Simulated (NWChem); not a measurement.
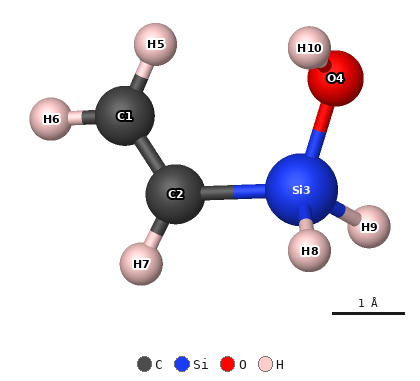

The structure (ball-and-stick view, seen at a tilt; atoms are numbered from 1 in the order of the input). Bond lengths as drawn: C–C 1.33 Å, C–H 1.09 Å, C–Si 1.86 Å, H–O 0.96 Å, H–Si 1.48 to 1.49 Å and O–Si 1.65 Å.

# Energy and gradient calculation, with input and output: C₂H₆OSi

System: C₂H₆OSi, SMILES C=C[SiH2]O.
Method: PBE0/pcseg-1, RKS (NWChem 7.3.0).

The geometry comes from this level: PBE0-D4/def2-TZVP.

## Input
```python
from ase import Atoms
from ase.calculators.nwchem import NWChem

system = Atoms('CCSiOHHHHHH', positions=[
    [0.469400, 1.339200, -0.818800],
    [0.221400, 0.866200, 0.399700],
    [-0.462400, -0.834200, 0.700700],
    [-0.544600, -1.704600, -0.697700],
    [0.269300, 0.747200, -1.707800],
    [0.873500, 2.333700, -0.985800],
    [0.435100, 1.506700, 1.255300],
    [0.393300, -1.520900, 1.710800],
    [-1.852500, -0.765700, 1.214600],
    [0.280700, -2.019000, -1.068100],
])

calc = NWChem(
    label='geom',
    theory='dft',
    memory='2200 mb',
    basis='pcseg-1',
    basispar='spherical bse',
    dft={'xc': 'pbe0', 'mult': '1', 'grid': 'fine', 'convergence': 'energy 1e-08', 'iterations': '100', 'mulliken': None},
)
system.calc = calc

forces = system.get_forces()
print("Total energy (eV):", round(system.get_potential_energy(), 6))
print("forces (eV/A):")
for s, f in zip(system.symbols, forces):
    print(f"{s:2s} {f[0]:10.5f} {f[1]:10.5f} {f[2]:10.5f}")
print("dipole (e A):", system.get_dipole_moment().round(4))
```

## File geom.nwi
```
title "geom"

permanent_dir geom

scratch_dir geom

start geom

geometry units angstrom nocenter noautosym noautoz
  C  4.6939999999999998e-01 1.3391999999999999e+00 -8.1879999999999997e-01
  C  2.2140000000000001e-01 8.6619999999999997e-01 3.9970000000000000e-01
  Si -4.6239999999999998e-01 -8.3420000000000005e-01 7.0069999999999999e-01
  O  -5.4459999999999997e-01 -1.7045999999999999e+00 -6.9769999999999999e-01
  H  2.6929999999999998e-01 7.4719999999999998e-01 -1.7078000000000000e+00
  H  8.7350000000000005e-01 2.3336999999999999e+00 -9.8580000000000001e-01
  H  4.3509999999999999e-01 1.5066999999999999e+00 1.2553000000000001e+00
  H  3.9329999999999998e-01 -1.5208999999999999e+00 1.7108000000000001e+00
  H  -1.8525000000000000e+00 -7.6570000000000005e-01 1.2145999999999999e+00
  H  2.8070000000000001e-01 -2.0190000000000001e+00 -1.0681000000000000e+00
end

memory 2200 mb

basis spherical bse noprint
   * library pcseg-1
end

dft
  xc pbe0
  mult 1
  grid fine
  convergence energy 1e-08
  iterations 100
  mulliken
end

task dft gradient
```

Hardware: 1 thread of Intel Xeon (Sapphire Rapids), 16 GiB of memory available, shared host.

Launched with:
```bash
export ASE_NWCHEM_COMMAND="nwchem PREFIX.nwi > PREFIX.nwo"
python run.py
```

## The program's output
```
Total energy (eV): -12087.321346
forces (eV/A):
C     0.02021    0.04350   -0.07749
C    -0.01306   -0.05579    0.05518
Si   -0.06783    0.15571    0.52157
O    -0.24683   -0.20759   -0.42912
H    -0.03435   -0.10937   -0.17098
H     0.07533    0.18995   -0.02772
H     0.03553    0.10331    0.15087
H     0.07410   -0.03168    0.07816
H    -0.08479    0.01502    0.03214
H     0.24168   -0.10310   -0.13262
dipole (e A): [ 0.3375  0.0958 -0.0358]
```

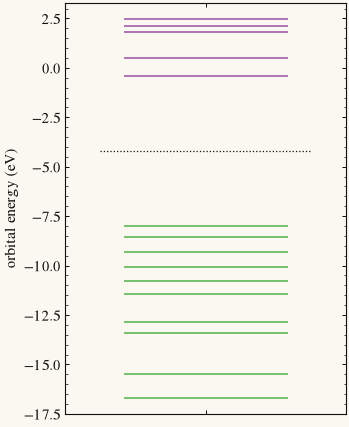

Orbital energies near the frontier; the dotted line parts filled from empty levels, and levels within 0.02 eV of each other stand side by side. Highest filled −7.98 eV, lowest empty −0.41 eV, 7.57 eV apart.

## Key numbers

| quantity | value |
| --- | --- |
| outcome | converged |
| total energy | −444.200870 hartree |
| basis functions | 90 |
| largest force | 0.549 eV/Å |
| HOMO | −7.98 eV |
| LUMO | −0.41 eV |
| dipole moment | 1.69 D |
| wall time | 23 s |
| peak memory | 0.12 GiB |
